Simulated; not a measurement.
**Quasiparticle gap of AlP (zincblende (110) film, 3 layers)**

Wanted: the gap of AlP (zincblende (110) film, 3 layers) with a many-body correction, and the time that it takes.

Main program and level: unnamed code; LDA, then G0W0 on it, plane waves, PAW.

### Step 1. The structure

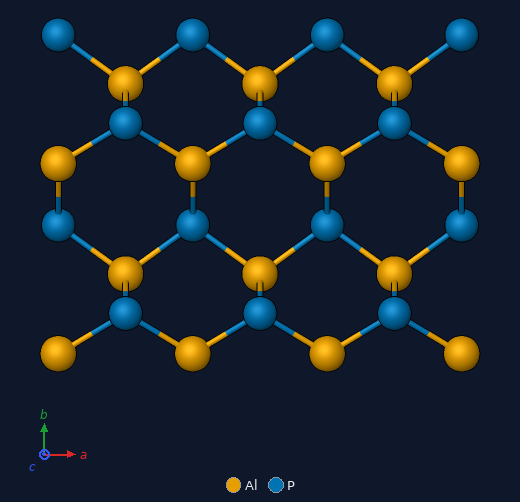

The starting structure, seen from above (aluminium orange, phosphorus blue). 3×2×1 cells are drawn. Some periodic images of atoms are drawn too.

The cell holds 6 atoms: 3 Al and 3 P. Cell: a = 3.854 Å, b = 5.451 Å, c = 31.600 Å, α = 90.0°, β = 90.0°, γ = 90.0°. It derives from AlP. Vacuum lies along c.

As a file:

```cif
data_structure
_symmetry_space_group_name_H-M 'P 1'
_symmetry_Int_Tables_number 1
_cell_length_a 3.8544
_cell_length_b 5.4510
_cell_length_c 31.6000
_cell_angle_alpha 90.000
_cell_angle_beta 90.000
_cell_angle_gamma 90.000
_cell_volume 663.93
loop_
_atom_site_label
_atom_site_type_symbol
_atom_site_fract_x
_atom_site_fract_y
_atom_site_fract_z
_atom_site_occupancy
Al1 Al 0.00000 0.03835 0.45078 1
P2 P 0.50000 0.25017 0.43369 1
Al3 Al 0.50000 0.45820 0.50000 1
P4 P 0.00000 0.71475 0.50000 1
Al5 Al 0.00000 0.03835 0.54922 1
P6 P 0.50000 0.25017 0.56631 1
```

The structure was relaxed with LDA (ions only). The runs that relaxed it are not among those shown. The Coulomb interaction is cut off across the vacuum.

The logs state that the PAW files were generated under PBE.

### Step 2. Bands along the symmetry lines

Levels along a band path and on the mesh show where this functional puts the band edges.

This step: DFT, LDA, plane waves, PAW; PAW set soft_1.

Input file input.yaml:

```yaml
crystal:
  lattice:
    - [3.8544390642, 0.0, 0.0]
    - [0.0, 5.451, 0.0]
    - [0.0, 0.0, 31.6]
  atoms:
    - { symbol: Al, position: [0.0, 0.0383532066, 0.4507763172] }
    - { symbol: P, position: [0.5, 0.2501740237, 0.433693182] }
    - { symbol: Al, position: [0.5, 0.4581954015, 0.5] }
    - { symbol: P, position: [0.0, 0.7147501378, 0.5] }
    - { symbol: Al, position: [0.0, 0.0383532066, 0.5492236828] }
    - { symbol: P, position: [0.5, 0.2501740237, 0.566306818] }
  periodic: [true, true, false]
kpoints:
  mp_grid: { grid: [6, 4, 1] }
  band_path:
    path: [[0, 0, 0], [0.5, 0, 0], [0.5, 0.5, 0], [0, 0.5, 0], [0, 0, 0]]
    npoints: 10
hamiltonian:
  xc: lda
  pseudopotentials: { kind: paw, paw: { folder: soft_1 }, xc_functional: pbe }
scf:
  occupations: { method: fermi_dirac, width: 0.02 }
  n_extra_bands: 6
output:
  eigenvalues: true
  write_density: true
  write_potential: true
  elf: true
  volumetric_format: npy
```

On the command line:

```sh
> dft run input.yaml --threads 8 --pin off --max-ram 17510MiB --backend cpu --events-out ev --progress --plain --runs-dir out
```

Numbers of over 12 decimals in the logs are rounded to 6 here.

What it wrote:

```text
scf.n_extra_bands = 6 over 12 filled bands (N_el = 24.0): the run solves 18 bands
Engine: dft, aarch64-unknown-linux-gnu
Pseudopotentials: kind: paw
Pseudopotential: Al, paw, valence charge 3, recommended cutoff 420 eV (normal), soft_1/Al.paw
Pseudopotential: P, paw, valence charge 5, recommended cutoff 420 eV (normal), soft_1/P.paw
Functional definition: SPW92
  exchange = slater_x
  correlation = pw_c
Crystal: 6 atoms, lattice volume = 663.933 Å³
Basis set: ecut = 420 eV, 12991 PW (Γ)
Bands: 18, of which v1, the nominal top of the filled ones, is band 12 counted from 1 (11 counted from 0)
Symmetry: 4 space group operations
Space group: Pmm2 (ITA 25), of the structure as read, at distance tolerance 8.7e-5 Å
k-points: 12 of 24 (time reversal used)
Non-local potential: Al, projectors of the file, l = 0: 2, l = 1: 2, l = 2: 1
Non-local potential: P, projectors of the file, l = 0: 2, l = 1: 2, l = 2: 1
PAW form: soft (Blöchl's): semilocal exchange-correlation on the pseudo side does not see the compensation charge
PAW frozen core: Al, regenerated for the run's functional, and the local potential with it (the file was generated under x = pbe(κ = 0.804, μ = 0.219515), c = pbe(β = 0.066725))
PAW frozen core: P, regenerated for the run's functional, and the local potential with it (the file was generated under x = pbe(κ = 0.804, μ = 0.219515), c = pbe(β = 0.066725))
PAW one-centre angular grid: Al, 110 points (default); XC on 64 Gauss nodes
PAW one-centre angular grid: P, 110 points (default); XC on 64 Gauss nodes
Initial density: superposition of atomic densities (neutral atoms: chi_scale 0, normalization atom)
Initial wavefunctions: pseudopotential atomic-orbital guess
Functional: x = slater, c = lda
SCF iter   1: F=—  HF=-3719.177569 eV  |F-HF|=—  |Δ(HF+E_count)|=         —  Δρ=2.15e-2  dr2=5.88e0  ethr=3.10e-3  ⟨swp⟩=14.2  Hψ=2219  notcnv=0
preconditioner: auto → Resta (q_TF=auto, 1.569 Å⁻¹)  ε∞=1.7  [insulator: Δε(μ)=1.193 eV  Ē_g=8.224 eV  σ=0.020 eV  W_gap=1.00  n_scr=36 (ndim 8)  ℏωp=7.1 eV  f_vac=0.719  D(μ)=0.00/eV (n_scr^D=0)  ε∞_Penn≈1.7  vacuum switching on, ρ_ref=4.9e-3 e/Å³]
SCF iter   2: F=—  HF=-3717.238559 eV  |F-HF|=—  |Δ(HF+E_count)|=    1.94e0  Δρ=7.85e-3  dr2=4.15e-1  ethr=3.10e-3  ⟨swp⟩=4.2  Hψ=635  notcnv=0  defer=16
SCF iter   3: F=—  HF=-3717.117159 eV  |F-HF|=—  |Δ(HF+E_count)|=   1.21e-1  Δρ=2.84e-3  dr2=5.87e-2  ethr=1.73e-3  ⟨swp⟩=3.0  Hψ=412  notcnv=0  defer=16
SCF iter   4: F=—  HF=-3717.104131 eV  |F-HF|=—  |Δ(HF+E_count)|=   1.30e-2  Δρ=7.14e-4  dr2=9.85e-3  ethr=2.45e-4  ⟨swp⟩=3.5  Hψ=462  notcnv=0  defer=16
SCF iter   5: F=—  HF=-3717.101991 eV  |F-HF|=—  |Δ(HF+E_count)|=   2.14e-3  Δρ=1.83e-4  dr2=5.47e-4  ethr=4.11e-5  ⟨swp⟩=3.2  Hψ=467  notcnv=0  defer=16
SCF iter   6: F=—  HF=-3717.101963 eV  |F-HF|=—  |Δ(HF+E_count)|=   2.77e-5  Δρ=8.83e-5  dr2=7.51e-5  ethr=2.28e-6  ⟨swp⟩=2.8  Hψ=399  notcnv=0  defer=16
SCF iter   7: F=—  HF=-3717.101949 eV  |F-HF|=—  |Δ(HF+E_count)|=   1.36e-5  Δρ=2.61e-5  dr2=5.67e-6  ethr=3.13e-7  ⟨swp⟩=2.2  Hψ=347  notcnv=0  defer=16
SCF iter   8: F=—  HF=-3717.101951 eV  |F-HF|=—  |Δ(HF+E_count)|=   1.93e-6  Δρ=6.02e-6  dr2=3.46e-7  ethr=2.36e-8  ⟨swp⟩=2.7  Hψ=406  notcnv=0  defer=16
SCF iter   9: F=-3717.101951 eV  HF=-3717.101951 eV  |F-HF|=8.97e-9  |Δ(HF+E_count)|=   1.17e-7  Δρ=1.44e-6  dr2=1.98e-8  ethr=4.17e-10  ⟨swp⟩=15.6  Hψ=1215  notcnv=0
SCF 1 converged in 9 iterations: F = -3717.101951 eV  dr2 = 1.98e-8
  greatest PAW one-centre occupation: 0.791 electrons in one spin orbital (limit 2), on the P atom at site 5 (counted from 0), in its partial waves of l = 0
NSCF: frozen V_eff on 41 k-points
WARN: The output density's exchange-correlation potential varies sharply where the density is thin. Do not read a vacuum level from v_tot or v_xc, or from such a field of the output density. On a cell that repeats whose density bears no net charge and no dipole along the vacuum's axis use v_es (v_loc + v_h of the components); under efield.dipole_correction with no amplitude use v_es + v_field, which holds any externa [...]
SCF converged after 9 iterations
Free energy (F): -3717.101951 eV
Harris-Foulkes:  -3717.101951 eV  (|F-HF|=8.97e-9)
Internal energy: -3717.101942 eV  (E = F + TS)
E sigma→0 (E₀):  -3717.101947 eV
Entropy (-TS):   -0.000009 eV (-0.002 meV/atom)
Fermi energy:    -5.558498 eV
--- Per-component energies (eV) ---
  E_band       = -237.056957
  E_kinetic    = 269.775149
  E_local      = -15152.389859  (includes V_loc(G=0)·N_el)
  E_nonlocal   = 134.010037
  E_hartree    = 7407.838984
  E_xc         = -325.222477
  E_vxc        = -267.635424  (∫ρ·V_xc dr)
  E_paw        = -2923.625527  (= ΣΔE_a)
  E_vpaw       = -36.488054  (= ΣTr[D̂ρ^β])
  E_aug_tail   = -0.000011  (compensation charges beyond the density's cutoff)
  E_ewald      = 6871.992557
  E_core_change = 0.519205  (= ΣΔE_core)
  E_smearing   = -0.000009  (= −TS)
  E_closure    = 0.000000  (closes the sum)
  Σ components = -3717.101951   (vs F -3717.101951, Δ=0.00e0)
--- Band table (eV; the first three rows and the last of 12) ---
  k-point 0: bands = [... 8 lower, -6.5475, -6.3672, -6.2932, -5.9039, -4.0641, -3.6508, -2.2151, -2.1717, ... 2 higher]
  k-point 1: bands = [... 8 lower, -6.6976, -6.5273, -6.2054, -6.0705, -3.8694, -3.0959, -2.6670, -1.9824, ... 2 higher]
  k-point 2: bands = [... 8 lower, -6.7205, -6.7180, -6.5066, -5.7207, -3.9180, -2.9431, -2.6161, -1.9202, ... 2 higher]
  k-point 11: bands = [... 8 lower, -7.8433, -7.4332, -6.1389, -5.8843, -4.2796, -2.6322, -2.3558, -1.7626, ... 2 higher]
```

It took 6.2 s on 8 threads of Arm Neoverse V1, shared host; peak memory 1.1 GiB.

In the SCF lines HF is the Harris–Foulkes energy and dr2 the Hartree energy of the density residual, in eV; the loop may stop once dr2 is under the threshold and the program's other checks hold. Hψ counts applications of the Hamiltonian.

This step gave:

- filled bands: 12
- gap: 0.3241 eV
- valence top at: Y
- conduction bottom at: X
- least direct gap: 0.4693 eV
- cell height: 31.60 Å
- thickness between outer atoms: 4.191 Å
- ionisation potential (top face): 5.721 eV
- electron affinity (top face): 5.397 eV

Over mesh and path the gap is 0.324 eV, from k = (0.000, 0.500, 0.000) to k = (0.500, 0.000, 0.000). The least direct gap found is 0.469 eV, at k = (0.500, 0.000, 0.000). The program's warnings for this run: xc potential rough in thin density.

The electronic bands at the labelled points (eV, zero at the top of the highest nominally filled band):

```csv
point,band 9,band 10,band 11,band 12,band 13,band 14,band 15,band 16
Γ,-0.83,-0.65,-0.57,-0.18,1.66,2.07,3.51,3.55
X,-1.58,-1.24,-1.15,-0.15,0.32,2.36,3.22,3.55
S,-2.12,-1.71,-0.42,-0.16,1.44,3.09,3.37,3.96
Y,-1.00,-1.00,-0.79,0.00,1.80,2.78,3.10,3.80
Γ,-0.83,-0.65,-0.57,-0.18,1.66,2.07,3.51,3.55
```

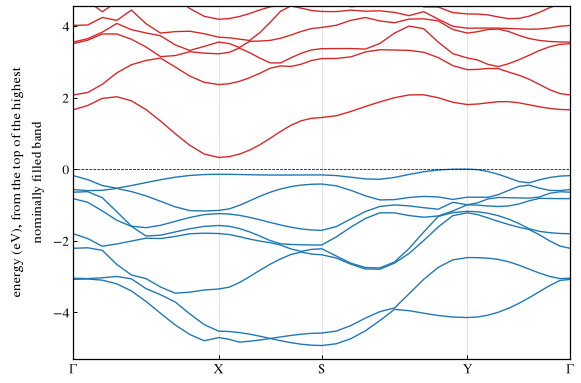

Electronic bands along the path; lines of filled and empty bands in two colours.

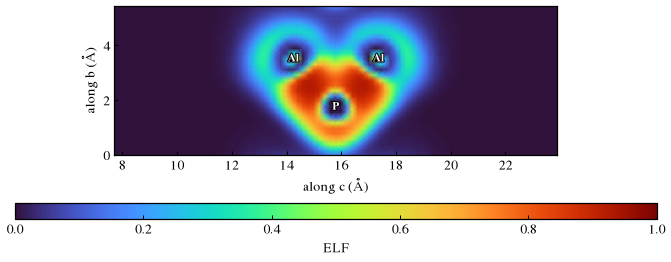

ELF in the cb plane at fractional x = 0.000, with atoms of Al and P within 0.2 Å of it. It is the smooth field of the valence electrons, not physical close to the nuclei. The map starts off the cell's origin, so that atoms lie inside it. The far vacuum is left out of the map.

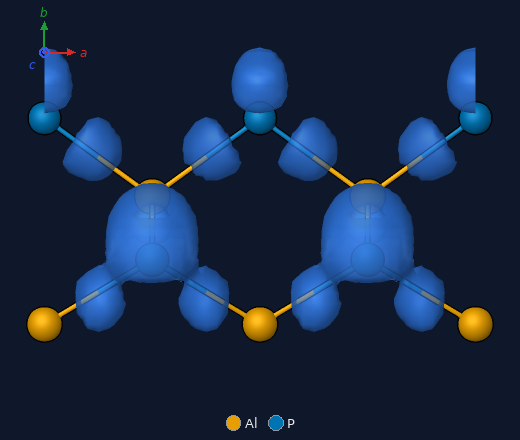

Surface of ELF = 0.85. 2×1×1 cells are drawn.

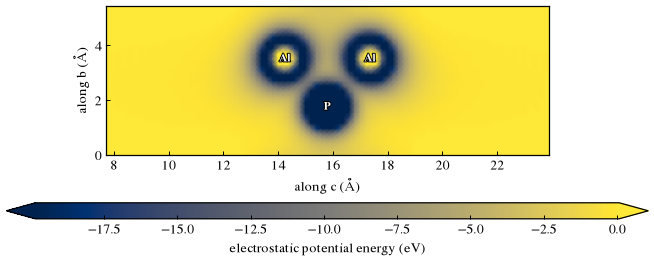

Electrostatic potential energy in the cb plane at fractional x = 0.000, with atoms of Al and P within 0.2 Å of it. With pseudopotentials it is smooth inside the atoms' cores, unlike the true potential. The map starts off the cell's origin, so that atoms lie inside it. The far vacuum is left out of the map.

(Part 1 of 2 ends here.)

[Paths, hosts, dates, memory and timing lines, banners, echoed tables and standing remarks are left out of the program output.]

[Logs are printed without paths, hosts, clocks, repeated set-up lines and the standing remarks that a program may print on its own settings, such as how far it seeks lower states.]

[Runs of the session that timed out or met a known fault of the program may be left out.]

[Cells called generated may have been cut or substituted from an entry of the Crystallography Open Database or the Materials Project.]

[Hosts, paths, dates, database ids (printed as entryN), source tags and the programs' standing remarks are cut or masked in the printed files.]
